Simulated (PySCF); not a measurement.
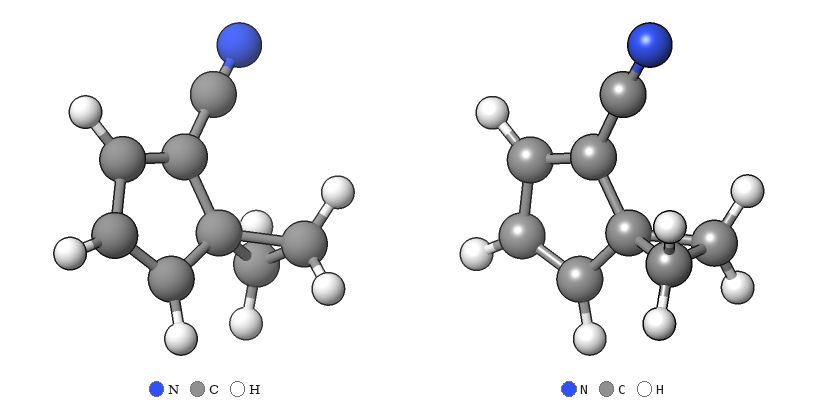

The same structure drawn twice, from different directions.

What does the picture show?

Formula C8H7N. SMILES: `N#CC1=CC=CC12CC2`. Independent rings (smallest set): 1 of 3 members, 1 of 5 members. Among its groups: nitrile, alkene. This geometry has Cs symmetry. Coordination, clear cases only: 1 C linear; 4 C trigonal planar.

More results for the same structure follow; atom numbers are the same in all pictures, views and colours differ. Computed geometry: PBE0-D3(BJ)/def2-SVP optimisation. No frequency run is at hand to confirm it as a minimum.

## Ring current

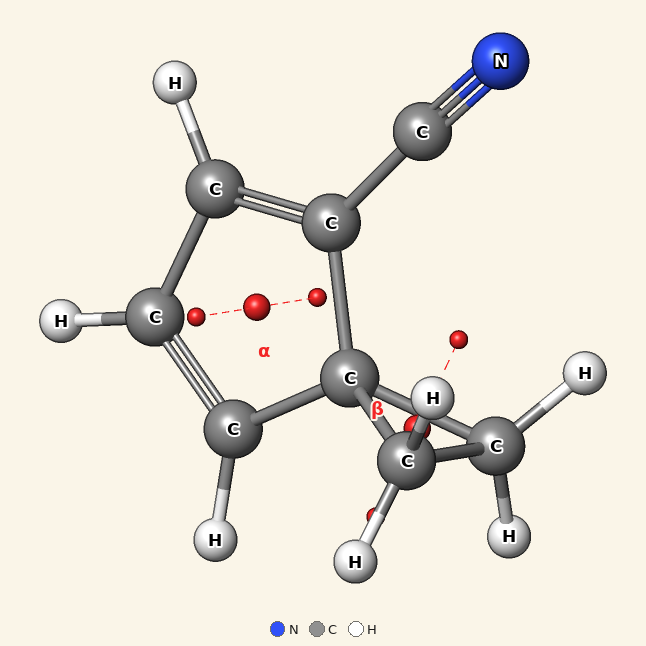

The small points mark where nucleus-independent chemical shifts (NICS) were computed: at the centre of each lettered ring and 1 Å above and below it. No frequency run is at hand to confirm it as a minimum. Properties computed with GIAO PBE0/pcSseg-1 NMR shielding, non-relativistic, IEF-PCM dimethylsulfoxide (PySCF 2.14.0).

Give NICS(0), NICS(1) and the out-of-plane component NICS(1)zz for each ring (means of the two sides).

| ring | members | NICS(0) | NICS(1) | NICS(1)zz |
| --- | --- | --- | --- | --- |
| α | C5 | −5.2 | −6.8 | −14.5 |
| β | C3 | −42.7 | −7.0 | −22.1 |

Values in ppm.

## NMR shielding

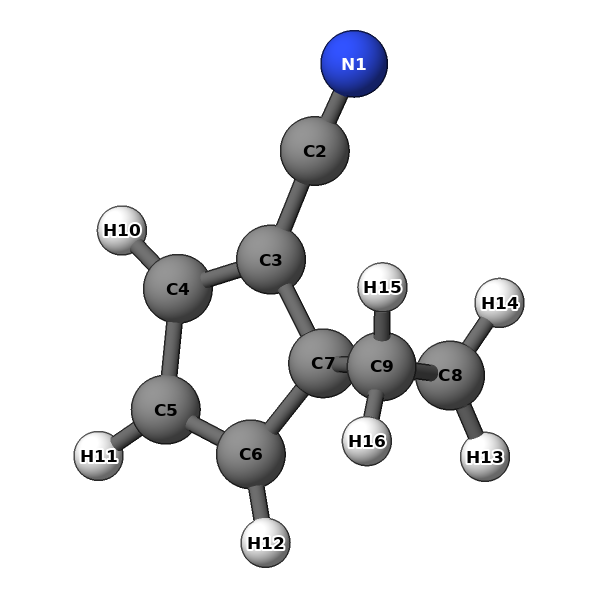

No frequency run is at hand to confirm it as a minimum. Properties computed with GIAO PBE0/pcSseg-1 NMR shielding, non-relativistic, IEF-PCM acetonitrile (PySCF 2.14.0). Principal shieldings σ11 ≤ σ22 ≤ σ33, span Ω = σ33 − σ11, skew κ = 3(σiso − σ22)/Ω.

Give the shielding tensors of the N atoms.

```csv
atom,σ11,σ22,σ33,σiso,Ω,κ
N1,−205.8,−130.4,212.3,−41.3,418.1,0.64
```

Shieldings and span in ppm.

## Excitation

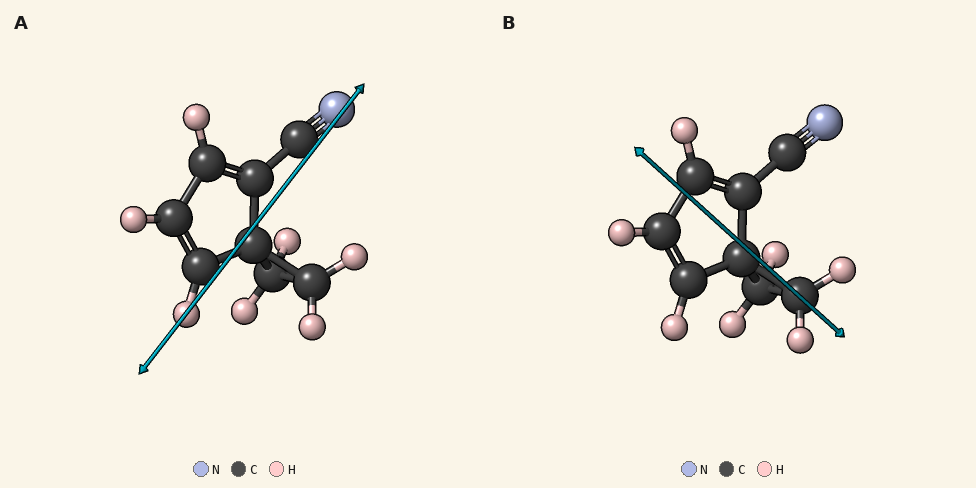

The double arrows show the directions of two transition dipoles from the ground state (lengths mean nothing). No frequency run is at hand to confirm it as a minimum. Method: TDDFT CAM-B3LYP/def2-SVPD, vertical, IEF-PCM dimethylsulfoxide (non-equilibrium linear response), core orbitals frozen in the response (PySCF 2.14.0).

**One belongs to singlet state 1 and one to singlet state 2. Which is which?**

A: state 1, 4.43 eV (280 nm), oscillator strength 0.24, mainly HOMO → LUMO (weight 0.97).
B: state 2, 5.63 eV (220 nm), oscillator strength 0.29, mainly HOMO−1 → LUMO (weight 0.92).

Wall time of the runs with 16 atoms in the input: PBE0/pcSseg-1 NMR shielding (2 runs), 43 to 44 s each; PBE0-D3(BJ)/def2-SVP geometry optimisation, 55 s; TDDFT CAM-B3LYP/def2-SVPD, 86 s. They ran on one thread (processor not recorded). Each time covers all that its run computed.
